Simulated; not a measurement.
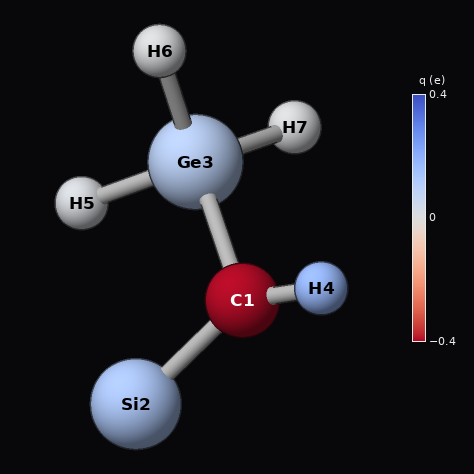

Atoms are coloured by their Mulliken charges. The computed structure is the end point of a PBE0-D4/def2-TZVP optimisation. No frequency run is at hand to confirm it as a minimum. Level of theory: RKS PBE0-D4/def2-TZVP.

List the Mulliken charges.

```csv
atom,value (e)
C1,−0.39
Si2,0.12
Ge3,0.09
H4,0.16
H5,0.01
H6,0.00
H7,0.00
```

Mulliken values depend strongly on the basis set and can even reverse the polarity of a bond.

Time and hardware: the PBE0-D4/def2-TZVP relaxation behind this (7 atoms in its input) needed 88 s of wall time on 2 threads of Arm Neoverse V1. The host was shared, so the time is rough. The program was a development build.
